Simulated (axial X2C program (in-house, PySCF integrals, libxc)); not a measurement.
**AtTi: relativistic diatomic calculation**

AtTi, single determinant with Ω = 3/2. Computed at this level: PBE0, two-component X2C with atomic mean-field Coulomb and Gaunt terms, At dyall-cv3z, Ti dyall-cv3z (cores contracted) (axial X2C program (in-house, PySCF integrals, libxc)).

## Key numbers

```
                 quantity                                                                 value
                  outcome                                                             converged
           bond length rₑ                                                               2.715 Å
                       ωₑ                                                            223.5 cm⁻¹
    energy at the minimum                                                  −23738.14752 hartree
depth below the fragments                                                               2.49 eV
                 hardware  1 thread of Arm Neoverse V1, 24 GiB of memory available, shared host
                wall time                                                                  13 s
```

## Notes

Caveats: 6 of the 10 points asked for were kept.

## Input
```
{"zs": [85, 22], "q": 0, "bas": ["dyall-cv3z", "dyall-cv3z"], "levels": ["PBE0", "HF", "PBE50"], "cc": true, "r0": 2.83, "thr": -1.0, "nmax": 90, "npts": 10, "nst": 2, "ntry": 6}
```

The line is the task of a batch: nuclear charges, charge, bases, the levels to run, a first guess of the distance and further settings. This report covers PBE0 with spin-orbit coupling. The log is that of the reference distance 2.718 Å, started from orbitals converged before.

The run was one of a batch that the task file lists, launched with:
```bash
python <driver script> task.json out
```

## The program's output
```
two-component X2C + atomic mean field  PBE0
basis functions 264  fitting functions 1472  grid points 5804
iter        total energy     max residual
   1     -23738.147515465     2.07e-05
   2     -23738.147515469     2.56e-05
   3     -23738.147515477     1.20e-05
   4     -23738.147515481     6.37e-06
   5     -23738.147515484     1.21e-06
   6     -23738.147515484     4.27e-07
converged
one-electron -33107.12711912  Coulomb 9491.47383440  exact exchange -114.06171057  xc functional -349.34666774  nuclear repulsion 364.07703621  atomic mean-field constant -23.16288865
```

## The points of the curve

```csv
R (Å),E (hartree),"dipole (D; origin at the first atom, positive when the second is positive)",highest filled (eV),lowest empty (eV)
2.555,−23738.143409,3.32,−5.02,−1.96
2.636,−23738.146632,3.56,−5.07,−2.06
2.718,−23738.147515,3.82,−5.13,−2.17
2.813,−23738.146386,4.15,−5.19,−2.29
2.908,−23738.143578,4.50,−5.26,−2.40
3.031,−23738.138354,4.98,−5.34,−2.56
```

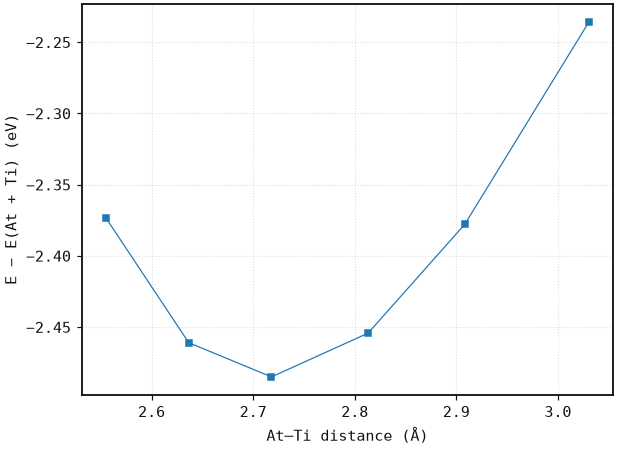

Energy at 6 bond lengths, for one set of occupations held fixed; the line joins the points. A polynomial of degree 4 through 6 points gives rₑ = 2.715 Å, ωₑ = 223.5 cm⁻¹, ωₑxₑ = 0.56 cm⁻¹ and Bₑ = 0.05860 cm⁻¹. The minimum lies 2.49 eV below At + Ti, each computed as one determinant at the same level.

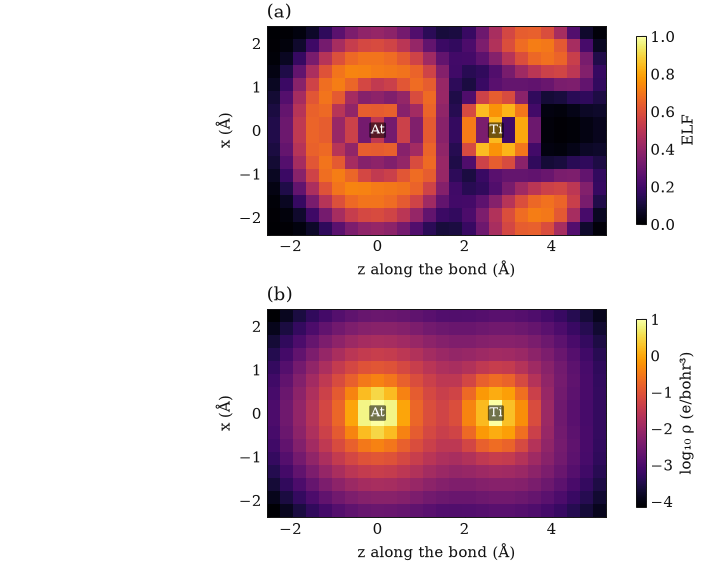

(a) electron localisation function; (b) electron density on a logarithmic scale, in a plane that holds the axis, at 2.72 Å, on points 0.3 Å apart (one half computed, the other mirrored); the structure near the nuclei is finer than these points.

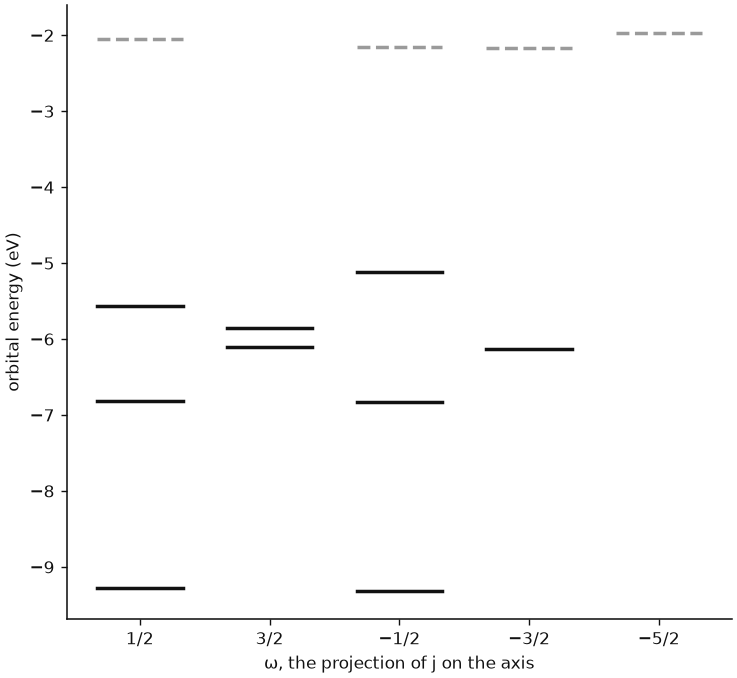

Orbital energies near the frontier at 2.72 Å, filled (solid) and empty (dashed). The highest filled spinor (−1/2; 55 % Ti s, 31 % Ti d) lies at −5.13 eV, the lowest empty one (−3/2; 80 % Ti d, 12 % Ti p) at −2.17 eV.
